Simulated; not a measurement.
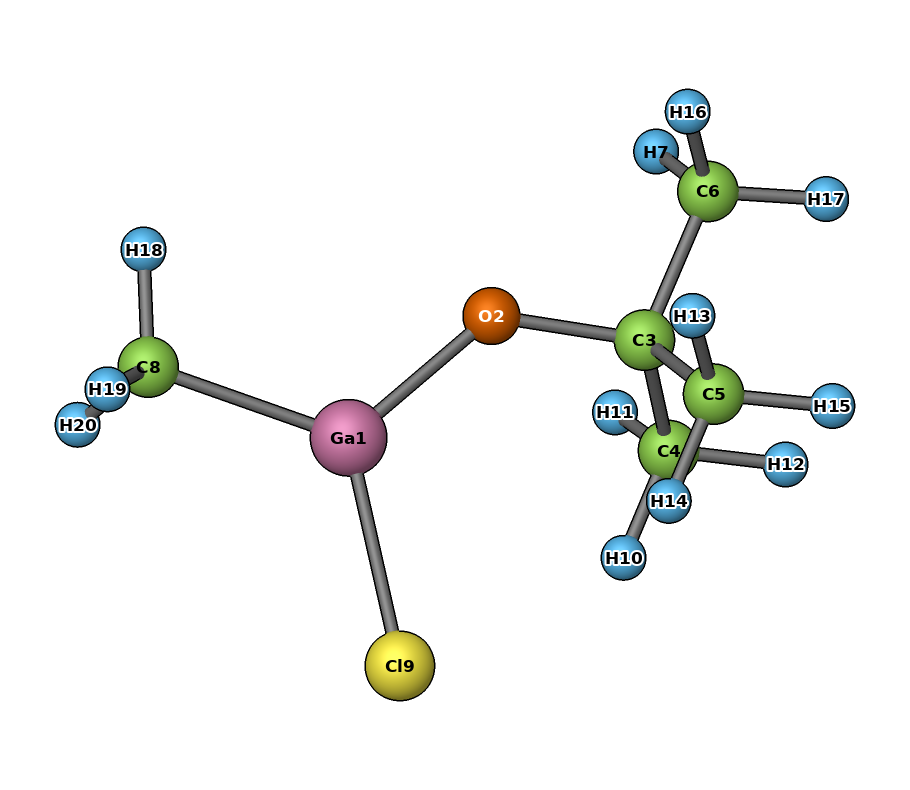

The questions are on Mulliken charges. The geometry was computed by an optimisation with PBE0-D4/def2-TZVP. Level of theory: RKS PBE0-D4/def2-TZVP.

Give the Mulliken charges atom by atom.

| atom | value (e) |
| --- | --- |
| Ga1 | 0.56 |
| O2 | −0.35 |
| C3 | 0.18 |
| C4 | −0.40 |
| C5 | −0.40 |
| C6 | −0.33 |
| H7 | 0.12 |
| C8 | −0.53 |
| Cl9 | −0.32 |
| H10 | 0.14 |
| H11 | 0.12 |
| H12 | 0.12 |
| H13 | 0.12 |
| H14 | 0.14 |
| H15 | 0.12 |
| H16 | 0.12 |
| H17 | 0.11 |
| H18 | 0.16 |
| H19 | 0.16 |
| H20 | 0.16 |

Mulliken values depend strongly on the basis set and can even reverse the polarity of a bond.

Cost: the PBE0-D4/def2-TZVP vibrational analysis behind this took 5.5 min (wall time) on one NVIDIA H100 GPU, with 4 threads (processor not recorded). Shared GPU; development build.
